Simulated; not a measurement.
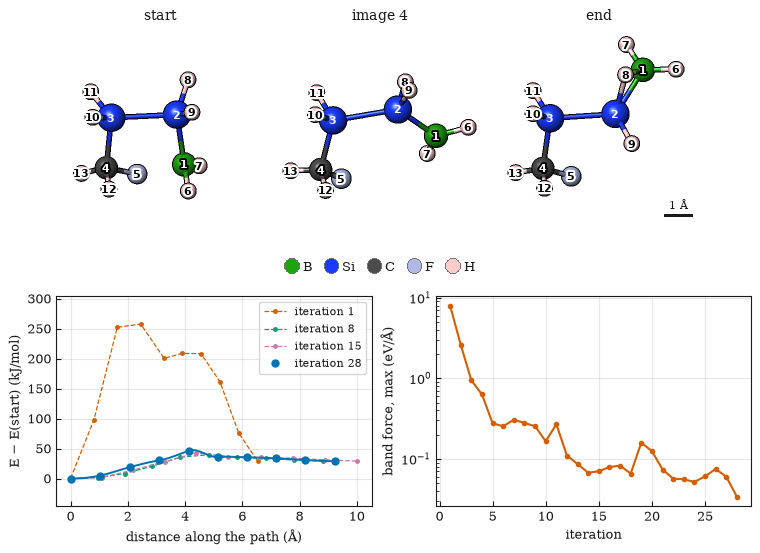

A search for the minimum-energy path of CH8BFSi2 by the nudged elastic band. Images are numbered from 0 (start) to 9 (end). The plot follows the band through its iterations. The picture is a ball-and-stick view, seen at a tilt.

All numbers below come from an electronic-structure code, RKS PBE0/def2-SVP. Settings: 8 movable images; no climbing image; force threshold 0.05 eV/Å; iteration limit 60; starting path through a guess of the saddle point.

Question: How did the profile develop, and is the result final?

Answer: The run is converged, with reservations. The band converged in 28 iterations. The largest component of the band force went from 7.9 to 0.034 eV/Å. No image climbed, so unless symmetry puts the highest image on the saddle point, the true maximum along this path can be higher. The first iteration put the highest image at 257.7 kJ/mol. The highest point, image 4, lies 46.4 kJ/mol above the start and 17.3 kJ/mol above the end; the end is at +29.1 kJ/mol relative to the start.

Cost: the PBE0/def2-SVP path search behind this (13 atoms in its input) needed 9.7 min (wall time) on 2 threads of Intel Xeon Platinum 8488C (Sapphire Rapids), with a peak memory of 0.3 GiB. The host was shared with other jobs. The program was a development build.
